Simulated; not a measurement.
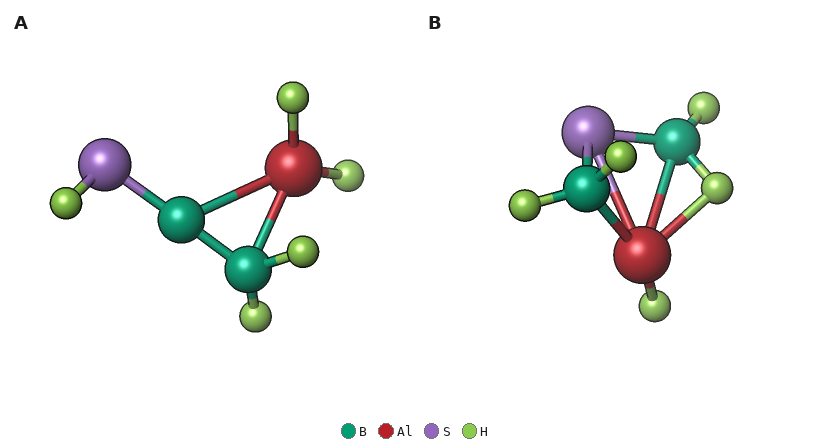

2 stationary structures of one formula. Geometries: PBE0-D4/def2-TZVP. Electronic energies: RHF-CCSD(T) (frozen core)/def2-TZVPP, without zero-point energy. No frequency run is at hand to confirm each as a minimum. Each is one conformer, not always the lowest.

> Which is lowest in energy, and by how much?

B is lowest; A lies 0.801 eV above it.

Give E(B) − E(A) in eV at these levels too: RHF-CCSD(T) (frozen core)/def2-TZVPP; PBE-D4/def2-TZVPP; r2SCAN-D4/def2-TZVPP; PBE0-D4/def2-TZVP; PBE0-D4/def2-TZVPP; B3LYP-D4/def2-TZVPP; ωB97M-V/def2-TZVPP.

```
                               level  E(B) − E(A) (eV)
RHF-CCSD(T) (frozen core)/def2-TZVPP            −0.801
                   PBE-D4/def2-TZVPP            −0.868
                r2SCAN-D4/def2-TZVPP            −0.803
                   PBE0-D4/def2-TZVP            −0.871
                  PBE0-D4/def2-TZVPP            −0.866
                 B3LYP-D4/def2-TZVPP            −0.763
                  ωB97M-V/def2-TZVPP            −0.828
```

Run times: 14 timed runs behind this (inputs of 9 atoms) needed 3.2 s to 1.8 min of wall time each (median 7.3 s), on 2 threads of Arm Neoverse V1. The hosts were shared, so the times are rough. The program was a development build.
